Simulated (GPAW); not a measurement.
# 2H-CrSe2 monolayer: simulated STM images, part 2 of 2

Aim: Tersoff-Hamann images of 2H-CrSe2 monolayer at several biases.

GPAW 26.7.0; GPAW, PAW setups; layer in a repeated cell with vacuum, relaxation of atoms and in-plane cell (the session's first sound run).

So far. Step 2 (Relaxing the atoms): The relaxation lowered the energy of the cell by 0.0529 eV (energies extrapolated to zero smearing; the optimiser's log prints free energies). The largest force left on a free atom is 0.019 eV/Å.

## Step 3: Plane waves, PBE (continued)

Level of this step: GPAW, PAW setups; slab in vacuum (GPAW).

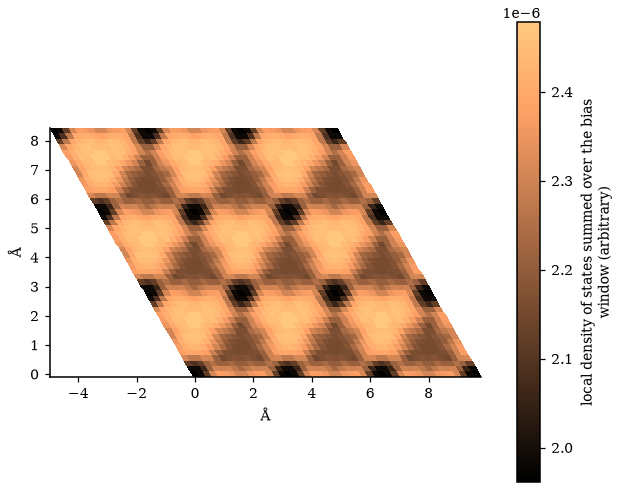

Local density of states summed over the bias window over a1 and a2. Sample bias -1 V, constant height 4.0 Å over the top atom. The cell is repeated, with its origin at the lower left corner.

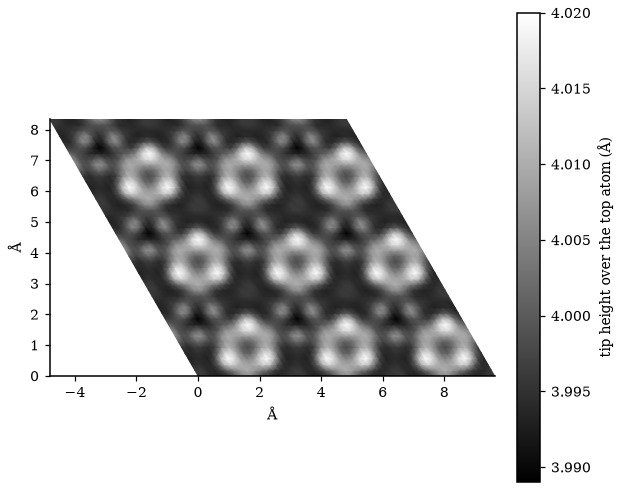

Tip height over the top atom over a1 and a2. Sample bias 1.5 V, constant current at the mean current 4.0 Å over the top atom. The cell is repeated, with its origin at the lower left corner.

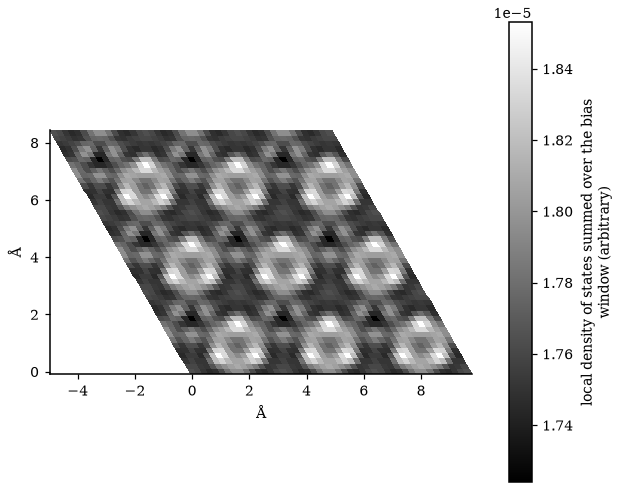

Local density of states summed over the bias window over a1 and a2. Sample bias 1.5 V, constant height 4.0 Å over the top atom. The cell is repeated, with its origin at the lower left corner.

The layer is gapped, so the Fermi level lies somewhere inside the gap, set by smearing and numerics, and these work functions are no property of the material; the band edges below the vacuum level are. The potential is flat to 2.3e-4 eV/Å where it is read, so the vacuum is wide enough.

## Step 4: A changed run

One more run, with changed settings.

Contents of run.py:

```python
import json
import numpy as np
from ase import Atoms
from gpaw import GPAW, PW

slab = Atoms(
    ['Se', 'Cr', 'Se'],
    positions=[
        [0.00000, 1.85339, 7.00000],
        [-0.00000, 0.00000, 8.57473],
        [0.00000, 1.85339, 10.14948]],
    cell=[[3.21017, -0.0, 0.0], [-1.60508, 2.78008, 0.0], [0.0, 0.0, 17.1495]],
    pbc=[True, True, False])

slab.calc = GPAW(mode=PW(400), xc='pbe96', kpts={'size': (12, 12, 1), 'gamma': True},
                 occupations={'name': 'fermi-dirac', 'width': 0.05}, nbands='160%',
                 convergence={'density': 1e-05}, maxiter=50,
                 poissonsolver={'dipolelayer': 'xy'},
                 symmetry={'tolerance': 1e-3}, txt='slab.txt')
result = {}
energy = slab.get_potential_energy()
fermi = slab.calc.get_fermi_level()
v = slab.calc.get_electrostatic_potential().mean((0, 1)) - fermi
n = slab.calc.get_pseudo_density().mean((0, 1))
L = slab.cell[2, 2]
z = np.arange(len(v)) * L / len(v)
low, high = slab.positions[:, 2].min(), slab.positions[:, 2].max()
below, above = np.interp([low - 4.8, high + 4.8], z, v)
slopes = [np.interp(x, z, np.gradient(v, z)) for x in (low - 4.8, high + 4.8)]
eps = np.array([[slab.calc.get_eigenvalues(k, s) for k in range(len(slab.calc.get_ibz_k_points()))]
                for s in range(slab.calc.get_number_of_spins())]) - fermi
top, bottom = eps[eps < 0].max(), eps[eps > 0].min()
dipole = slab.get_dipole_moment()[2]
print(f'energy {energy:.4f} eV, Fermi level {fermi:.4f} eV, dipole {dipole:.5f} e A')
print(f'potential 4.8 A off the faces, from the Fermi level: lower {below:.4f} eV, upper {above:.4f} eV')
print(f'slope of the potential there: lower {slopes[0]:.5f}, upper {slopes[1]:.5f} eV/A')
print(f'nearest levels on the mesh: {top:.4f} and {bottom:.4f} eV')
print('magnetic moment', round(slab.get_magnetic_moment(), 3))
result.update(energy=energy, fermi=fermi, dipole=dipole, below=below, above=above, slopes=slopes, edges=[top, bottom],
              z=z.tolist(), v=v.tolist(), n=n.tolist(), positions=slab.positions.tolist(),
              forces=slab.get_forces(apply_constraint=False).tolist(), moments=slab.get_magnetic_moments().tolist())
json.dump(result, open('result.json', 'w'))
```

Command:

```sh
$ OMP_NUM_THREADS=1 OPENBLAS_NUM_THREADS=1 python run.py
```

What it wrote:

```text
NameError: Unknown functional: pbe96.
```

Run time: 0.61 s. Hardware: 1 thread of Intel Xeon Platinum 8488C (Sapphire Rapids), shared host; peak memory 0.1 GiB.

The program refused the input before any cycle.

The program's message: “NameError: Unknown functional: pbe96.”

The change that led to it: xc = "pbe96".

## Step 5: Summary of results

```json
{
  "work function, both faces (Fermi level placed in the gap by the smearing)": "4.91 eV",
  "ionisation energy from the upper face (highest filled level on the mesh)": "5.28 eV",
  "electron affinity from the upper face (lowest empty Kohn-Sham level on the mesh)": "4.53 eV",
  "dipole along the normal": "2.3e-5 e Å, near the numerical noise",
  "corrugation at -2 V": "0.187 Å",
  "corrugation at -1 V": "0.0971 Å as printed, 0.074 Å or less without short-wave noise",
  "corrugation at 1.5 V": "0.0312 Å as printed, 0.020 Å or less without short-wave noise"
}
```

What this shows: At -1 V and 1.5 V GPAW's map carries short-wave noise, which can't be real at this height: without waves under 1.5 Å it spans 0.074 Å against 0.097 Å printed and 0.020 Å against 0.031 Å printed. The reading below uses the filtered value, which may still be too high. The corrugation at constant current is largest at -2 V, where the tip height varies by 0.19 Å over the cell. Negative sample bias images filled states, positive bias empty ones. The levels nearest the Fermi level on the mesh lie 0.742 eV apart, so the slab is gapped there: the smearing puts the Fermi level inside the gap, and from either face the ionisation energy is the work function plus 0.37 eV. Both are Kohn-Sham levels on the mesh, and semilocal gaps are too small, so the affinity tends to come out too large and the ionisation energy too small. The images are of Tersoff-Hamann type: an s-wave tip, no tip-sample forces, heights closer than in a microscope. Biases count from a Fermi level whose place in the gap is arbitrary, so only their reach past the band edges has a meaning. The runs had no spin polarisation, so a magnetic state, which thin layers of d-metal atoms can have, wasn't tested. The layer's cell and atoms come from the relaxation; spin-orbit coupling and temperature are left out.

[Logs are printed without paths, hosts, clocks, repeated set-up lines and the standing remarks that a program may print on its own settings, such as how far it seeks lower states.]

[Hosts, paths, dates, database ids (printed as entryN), source tags and the programs' standing remarks are cut or masked in the printed files.]
